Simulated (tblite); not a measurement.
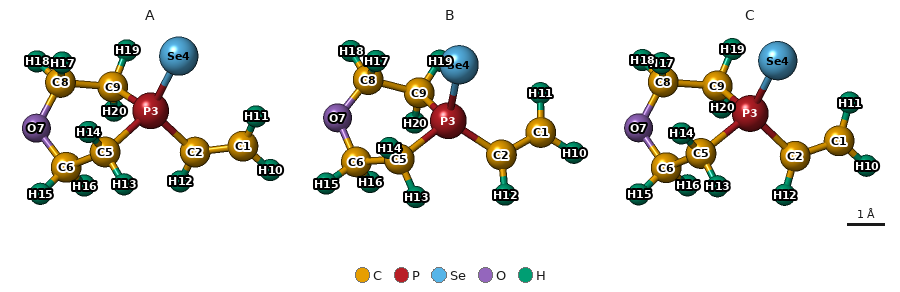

3 geometries from one relaxation of C6H11OPSe, in shuffled order. The picture is a ball-and-stick view, seen from a free direction.

All numbers below come from tblite 0.8.0, GFN2-xTB geometry optimisation, gas phase. 

### Order the frames from highest to lowest energy.

B, C, A. They are steps 0, 90, 135, at +15.4 kcal/mol, +0.94 kcal/mol relative to the last. The largest moves after the best rigid fit, 1.42 Å, are those of H11 and H12. Largest moves by element: H 1.42 Å, Se 0.66 Å, C 0.52 Å, O 0.29 Å, P 0.28 Å. Some distances before and after: P3–Se4 2.153 → 2.086 Å, O7–C8 1.350 → 1.411 Å, C2–P3 1.766 → 1.817 Å, C6–O7 1.370 → 1.410 Å. Bond angles that change, for instance: Se4–P3–C5 103.6° → 114.4°, C2–P3–C5 112.8° → 104.8°, O7–C8–H18 112.4° → 105.0°. Groups turn about C2–P3 by about 60°, P3–C5 by about 25°. Over 135 geometry steps the energy falls by 15.4 kcal/mol.
